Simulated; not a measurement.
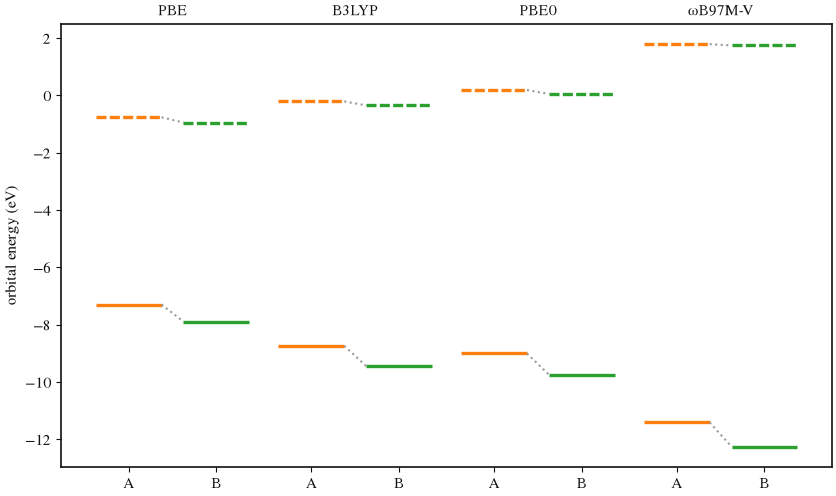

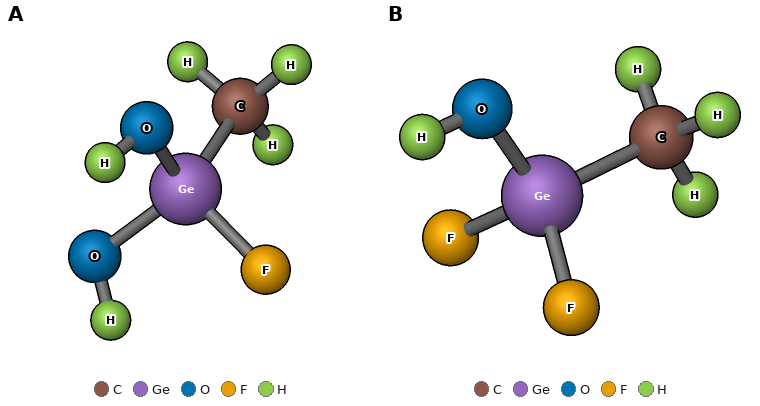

One change: A, CH₅FGeO₂ (SMILES [CH3][Ge]([OH])([OH])[F]), becomes B, CH₄F₂GeO (SMILES [CH3][Ge]([OH])([F])[F]). OH on Ge is replaced by F. HOMO (solid) and LUMO (dashed) computed in def2-TZVPP at PBE0-D4/def2-TZVP geometries, both minima by their frequencies, gas phase. Empty levels above zero depend strongly on the basis.

**What does the change do to HOMO and LUMO?**

PBE: the HOMO falls by 0.60 eV, the LUMO falls by 0.18 eV, and the separation goes from 6.54 to 6.95 eV. B3LYP: the HOMO falls by 0.71 eV, the LUMO falls by 0.14 eV, and the separation goes from 8.53 to 9.10 eV. PBE0: the HOMO falls by 0.74 eV, the LUMO falls by 0.14 eV, and the separation goes from 9.19 to 9.79 eV. ωB97M-V: the HOMO falls by 0.85 eV, the LUMO falls by 0.04 eV, and the separation goes from 13.20 to 14.00 eV.

**Do the functionals agree on the effect?**

They agree on the direction for both levels; the HOMO shift lies between −0.85 and −0.60 eV and the LUMO shift between −0.18 and −0.04 eV, while the separations themselves differ by up to 7.1 eV between functionals.
